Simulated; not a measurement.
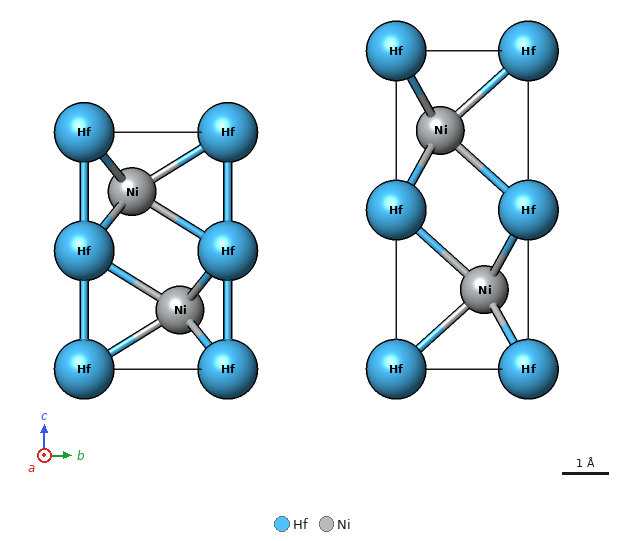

Two geometries of crystalline HfNi (built on the nickel arsenide_194 type) (coarse preliminary run), drawn at one scale. One is the start of a relaxation, the other its converged end. Style: ball-and-stick. Shown: the cell of the calculation, along the a axis.

All numbers below come from an electronic-structure code, DFT PBE, scalar-relativistic, plane waves, PAW. Settings: plane-wave cutoff 420 eV; k-point mesh 6 × 6 × 4; occupations gaussian; smearing width 0.1 eV; no spin polarisation; cell and atoms relaxed; force threshold 0.04 eV/Å; at most 70 steps.

Which one is relaxed?

The right one is the relaxed one. Case: nickel arsenide type (P6_3/mmc, No. 194). No atom moves by more than 0.005 Å relative to the cell. The volume changes by +14.0 %, with a = b 3.668 → 3.378 Å (−7.9 %), c 5.240 → 7.043 Å (+34.4 %). Near-neighbour distances that change, for instance: Hf–Hf 2.620 → 3.522 Å, Hf–Hf 3.668 → 3.378 Å, Hf–Ni 2.490 → 2.627 Å. Bonds break: Hf–Hf (2.62 → 3.52 Å). Bond angles that change, for instance: Hf–Ni–Hf 63.5° → 84.2°, Ni–Hf–Ni 85.1° → 100.0°, Hf–Ni–Hf 94.9° → 80.0°. The space group stays P6_3/mmc (No. 194). The energy falls by 641 meV per atom in 9 accepted moves (11 points after the start). All forces vanish by symmetry, so only the cell relaxes. The pressure goes from 32.19 to 0.10 GPa. At 2 points the geometry stayed and the basis and grid were re-selected for the new cell (energy shift of 47.9 meV per atom at most each time). Cost: 35 s on 1 thread of Intel(R) Xeon(R) 6975P-C (Granite Rapids), on a shared host, peak memory 0.42 GiB.
